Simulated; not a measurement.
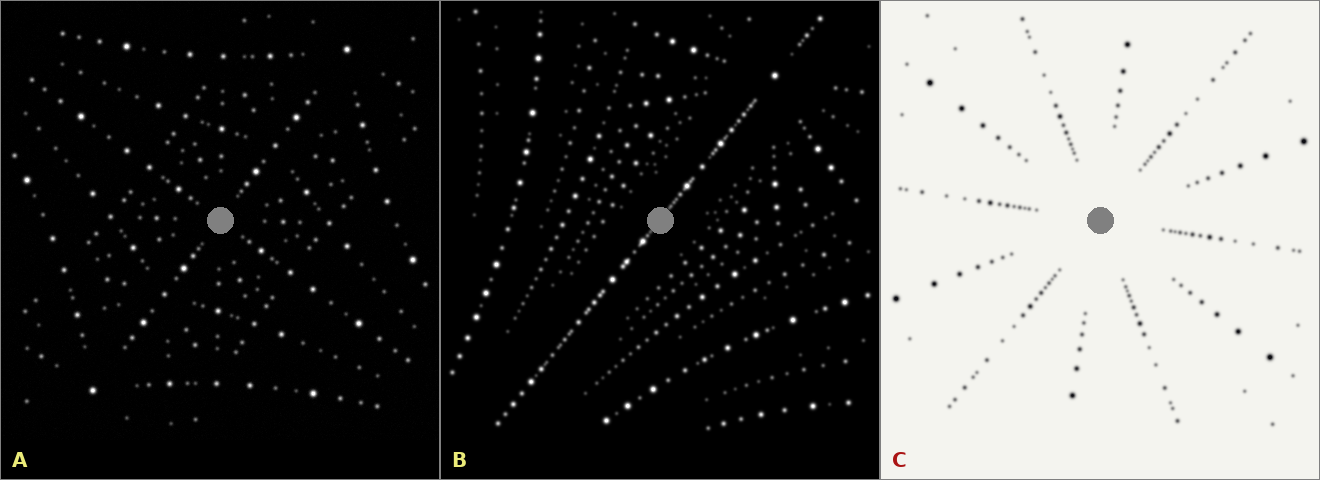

Simulated back-reflection Laue patterns (white X-rays, 0.45 to 2.2 Å, flat plate covering ±45° about the beam, kinematic intensities, seen from the source). Crystal: ThSb, space group P6_3/mmc (No. 194), a = 5.21 Å, c = 12.87 Å (hexagonal axes). Structure: the geometry relaxed at fixed volume with DFT PBEsol, scalar-relativistic, plane waves, PAW; the starting structure was generated, so it need not be a known form of this composition.

```json
{"atom": "Th", "site": "2c", "symmetry": "-6m2", "x": "0.3333", "y": "0.6667", "z": "0.2500"}
{"atom": "Sb", "site": "2d", "symmetry": "-6m2", "x": "0.3333", "y": "0.6667", "z": "0.7500"}
```

**The directions [001], [100], [211] point towards the source, in some order. Which is which?**

A: [100], symmetry 2mm (a twofold axis with two mirror lines). B: [211], symmetry m (one mirror line). C: [001], symmetry 6mm (a sixfold axis with mirror lines). The Laue class is 6/mmm.

The PBEsol fixed-volume relaxation behind this (4 atoms in its input) needed 41 s of wall time on 4 threads (processor not recorded). The program was a development build.
